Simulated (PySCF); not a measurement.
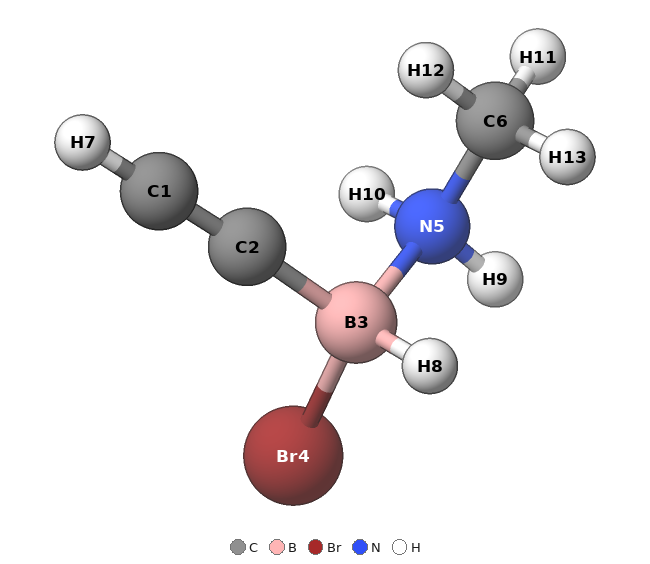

The computed structure is the end point of a GFN2-xTB optimisation. No frequency run is at hand to confirm it as a minimum. Properties computed with B3LYP/pcJ-1 (pcSseg-1 on Br) indirect spin-spin coupling, non-relativistic, gas phase (PySCF 2.14.0). Isotopes: 11B, 13C, 1H, 15N.

Give the spin–spin coupling constants of these pairs, with the number of bonds between them: C2/B3, B3/N5, N5/H10, N5/H9, N5/C6, C1/B3, C2/N5, B3/H10, B3/H9, N5/H8, N5/H11, N5/H13, B3/H7, B3/H11.

```json
{"pair": "C2, B3", "bonds apart": "1", "J (Hz)": "98.4"}
{"pair": "B3, N5", "bonds apart": "1", "J (Hz)": "−5.5"}
{"pair": "N5, H10", "bonds apart": "1", "J (Hz)": "−75.0"}
{"pair": "N5, H9", "bonds apart": "1", "J (Hz)": "−75.5"}
{"pair": "N5, C6", "bonds apart": "1", "J (Hz)": "−6.4"}
{"pair": "C1, B3", "bonds apart": "2", "J (Hz)": "20.0"}
{"pair": "C2, N5", "bonds apart": "2", "J (Hz)": "−1.6"}
{"pair": "B3, H10", "bonds apart": "2", "J (Hz)": "−3.6"}
{"pair": "B3, H9", "bonds apart": "2", "J (Hz)": "−3.4"}
{"pair": "N5, H8", "bonds apart": "2", "J (Hz)": "−3.1"}
{"pair": "N5, H11", "bonds apart": "2", "J (Hz)": "0.5"}
{"pair": "N5, H13", "bonds apart": "2", "J (Hz)": "−0.6"}
{"pair": "B3, H7", "bonds apart": "3", "J (Hz)": "3.7"}
{"pair": "B3, H11", "bonds apart": "3", "J (Hz)": "7.4"}
```

The geometry is semi-empirical. Around B, Br such bond lengths and angles can be off by a tenth of an ångström or more and by several degrees, and values that hang on the shape move with them.

Cost: the PySCF run behind this (13 atoms in its input) took 1.8 min on one thread of Arm Neoverse N1, with a peak memory of 1 GiB. The host was shared, so the time is rough.
